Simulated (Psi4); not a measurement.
**SnH4S (Sn(SH)H3): MP2/def2-TZVP (core potential)**

What is the vertical ionisation energy of SnH4S (Sn(SH)H3) at MP2/def2-TZVP (core potential)? 

The results are computed with Psi4 1.11.

2 further runs of the same task are left out: 2 set aside as unsound or not needed.

## 1. The molecule

SnH4S has 6 atoms, charge 0, and is taken as a singlet. As SMILES, `[H][Sn]([H])([H])[SH]`. Geometry: a GFN2-xTB relaxation, a rough one for these elements and not checked as a minimum.

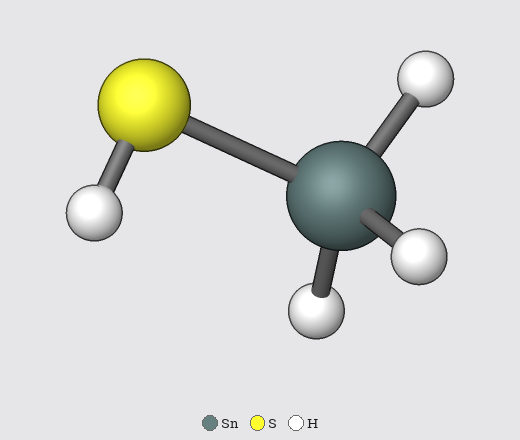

Viewed from a chosen angle; tin teal, sulfur yellow, hydrogen white.

## 2. A single-point energy at MP2/def2-TZVP (core potential)

job.inp reads:

```
memory 1600 mb

molecule geom {
  0 1
  Sn     0.200320    -0.012540    -0.547580
  S      0.253630     0.008640     1.840730
  H     -1.059420     0.065470     1.998090
  H      1.781600    -0.013620    -1.062170
  H     -0.593590     1.340570    -1.129870
  H     -0.582540    -1.388520    -1.099190
  symmetry c1
}

set globals {
  basis def2-TZVP
  puream true
  e_convergence 1e-09
  d_convergence 1e-08
  scf_type pk
  num_frozen_docc 9
  mp2_type conv
}

E, wfn = energy("mp2", return_wfn=True)
```

Launch:

```
$ psi4 job.inp job.out -n 1
```

job.out:

```text
[...]
    !!!  WARNING: ECP capability is in beta. Please check occupations closely.  !!!
[...]
  Running in c1 symmetry.
[...]
  Nuclear repulsion =  117.999332221613912
[...]
  Multiplicity = 1
[...]
  Nalpha       = 21
  Nbeta        = 21
[...]
    Number of basis functions: 111
[...]
 WARNING: Atomic UHF is not converging! Try casting from a smaller basis or call Rob at CCMST.
   -------------------------
[...]
   @RHF iter   1:  -613.14914348173966   -1.59171e+00   3.83206e-03 ADIIS/DIIS
[...]
   @RHF iter  11:  -613.22568086118417   -2.41016e-11   7.60634e-09 DIIS
[...]
    Orbital Energies [Eh]
    ---------------------
    Doubly Occupied:
       1A    -91.943366     2A     -8.949678     3A     -6.630952
       4A     -6.630237     5A     -6.629376     6A     -5.875680
       7A     -4.066347     8A     -4.064515     9A     -4.064132
      10A     -1.336827    11A     -1.335272    12A     -1.335136
      13A     -1.328122    14A     -1.327880    15A     -0.952551
      16A     -0.680348    17A     -0.542966    18A     -0.468574
      19A     -0.460920    20A     -0.422307    21A     -0.371673
[...]
  @RHF Final Energy:  -613.22568086118417
   => Energetics <=
    Nuclear Repulsion Energy =            117.9993322216139120
    One-Electron Energy =               -1163.6163069565297974
    Two-Electron Energy =                 432.3912938737316836
    Total Energy =                       -613.2256808611841734
[...]
 Multipole Moments:
 ------------------------------------------------------------------------------------
     Multipole            Electronic (a.u.)      Nuclear  (a.u.)        Total (a.u.)
 ------------------------------------------------------------------------------------
 L = 1.  Multiply by 2.5417464519 to convert [e a0] to [Debye]
 Dipole X            :          0.6689334           -0.9838594           -0.3149260
 Dipole Y            :         -0.3560924            0.3700794            0.0139870
 Dipole Z            :        -35.0979601           34.5741489           -0.5238112
 Magnitude           :                                                    0.6113528
[...]
	SCS-MP2 Total Energy (a.u.)        :  -613.70320715962703
	SOS-MP2 Total Energy (a.u.)        :  -613.65581810317030
	SCSN-MP2 Total Energy (a.u.)       :  -613.47589507927614
[...]
	SOS-PI-MP2 Total Energy (a.u.)     :  -613.72750764350133
[...]
	MP2 Total Energy (a.u.)            :  -613.72629573220968
[...]
```

It took 9.9 s on 1 thread of Intel Xeon Platinum 8488C (Sapphire Rapids), shared host; peak memory 0.82 GiB.

## 3. The doublet cation

h4ssn_ase.py reads:

```python
import numpy as np
from ase.calculators.psi4 import Psi4
from ase import Atoms

mol = Atoms(['Sn', 'S', 'H', 'H', 'H', 'H'], positions=[
    [0.200320, -0.012540, -0.547580],
    [0.253630, 0.008640, 1.840730],
    [-1.059420, 0.065470, 1.998090],
    [1.781600, -0.013620, -1.062170],
    [-0.593590, 1.340570, -1.129870],
    [-0.582540, -1.388520, -1.099190],
])
calc = Psi4(atoms=mol, method='mp2', basis='def2-TZVP', memory='1600MB', num_threads=1, charge=1, multiplicity=2, label='psi4-calc', reference='uhf')
calc.psi4.set_options({'puream': True, 'e_convergence': 1e-09, 'd_convergence': 1e-08, 'scf_type': 'pk', 'num_frozen_docc': 9, 'mp2_type': 'conv', 'maxiter': 200})
mol.calc = calc

print(f'energy: {mol.get_potential_energy():.6f} eV')
```

Launch:

```
$ python h4ssn_ase.py
```

psi4-calc.dat:

```text
[...]
    !!!  WARNING: ECP capability is in beta. Please check occupations closely.  !!!
[...]
  Running in c1 symmetry.
[...]
  Nuclear repulsion =  117.999332221613912
[...]
  Multiplicity = 2
[...]
  Nalpha       = 21
  Nbeta        = 20
[...]
    Number of basis functions: 111
[...]
 WARNING: Atomic UHF is not converging! Try casting from a smaller basis or call Rob at CCMST.
   -------------------------
[...]
   @UHF iter   1:  -612.82323653531591   -1.26580e+00   3.55811e-03 ADIIS/DIIS
[...]
   @UHF iter  18:  -612.91147626837767   -3.29692e-12   5.70377e-09 DIIS
[...]
   @S^2 Observed:                7.656928148E-01
[...]
    Orbital Energies [Eh]
    ---------------------
    Alpha Occupied:
       1A    -92.283939     2A     -9.288180     3A     -6.984339
       4A     -6.965321     5A     -6.964327     6A     -6.078182
       7A     -4.271442     8A     -4.265234     9A     -4.264924
      10A     -1.544214    11A     -1.537398    12A     -1.536580
      13A     -1.528485    14A     -1.528396    15A     -1.291872
      16A     -0.893985    17A     -0.828298    18A     -0.761013
      19A     -0.703849    20A     -0.642830    21A     -0.641054
    Alpha Virtual:
      22A     -0.113820    23A     -0.083114    24A     -0.049495
      25A     -0.046556    26A     -0.020415    27A      0.013916
[...]
  @UHF Final Energy:  -612.91147626837767
   => Energetics <=
    Nuclear Repulsion Energy =            117.9993322216139120
    One-Electron Energy =               -1153.1911682745617327
    Two-Electron Energy =                 422.2803597845701233
    Total Energy =                       -612.9114762683776689
  UHF NO Occupations:
  HONO-2 :   19  A 1.9992875
  HONO-1 :   20  A 1.9938074
[...]
 Multipole Moments:
 ------------------------------------------------------------------------------------
     Multipole            Electronic (a.u.)      Nuclear  (a.u.)        Total (a.u.)
 ------------------------------------------------------------------------------------
 L = 1.  Multiply by 2.5417464519 to convert [e a0] to [Debye]
 Dipole X            :          0.5429744           -0.9838594           -0.4408850
 Dipole Y            :         -0.3346223            0.3700794            0.0354571
 Dipole Z            :        -32.9544233           34.5741489            1.6197256
 Magnitude           :                                                    1.6790318
[...]
	SCS-MP2 Total Energy (a.u.)        :  -613.35168790763851
	SOS-MP2 Total Energy (a.u.)        :  -613.34110004123818
	SCSN-MP2 Total Energy (a.u.)       :  -613.14187355071783
[...]
	SOS-PI-MP2 Total Energy (a.u.)     :  -613.37414802376588
[...]
	MP2 Total Energy (a.u.)            :  -613.37286364043916
[...]
```

On the terminal:

```text
energy: -16690.725769 eV
```

Run time: 13 s. Hardware: 1 thread of Intel Xeon Platinum 8488C (Sapphire Rapids), shared host; peak memory 0.83 GiB.

## 4. Outcome

Level: MP2/def2-TZVP (core potential), 9 core orbitals frozen.

| quantity | value |
| --- | --- |
| singlet SnH4S: total energy | -613.72630 Eh |
| singlet SnH4S: HOMO energy (Hartree–Fock orbitals) | -10.11 eV |
| singlet SnH4S: LUMO energy (Hartree–Fock orbitals) | 2.13 eV |
| singlet SnH4S: HOMO–LUMO gap (Hartree–Fock orbitals) | 12.24 eV |
| singlet SnH4S: correlation energy (9 core orbitals frozen) | -500.6 mEh |
| doublet cation: total energy | -613.37286 Eh |
| doublet cation: HOMO energy (Hartree–Fock orbitals) (highest over α and β) | -17.43 eV |
| doublet cation: LUMO energy (Hartree–Fock orbitals) (lowest over α and β) | -7.15 eV |
| doublet cation: correlation energy (9 core orbitals frozen) | -461.4 mEh |
| doublet cation: ⟨S²⟩ of the reference determinant | 0.766 |
| vertical ionisation energy (to the doublet cation) | 9.617 eV |

In words: The vertical ionisation energy comes to 9.62 eV (928 kJ/mol).
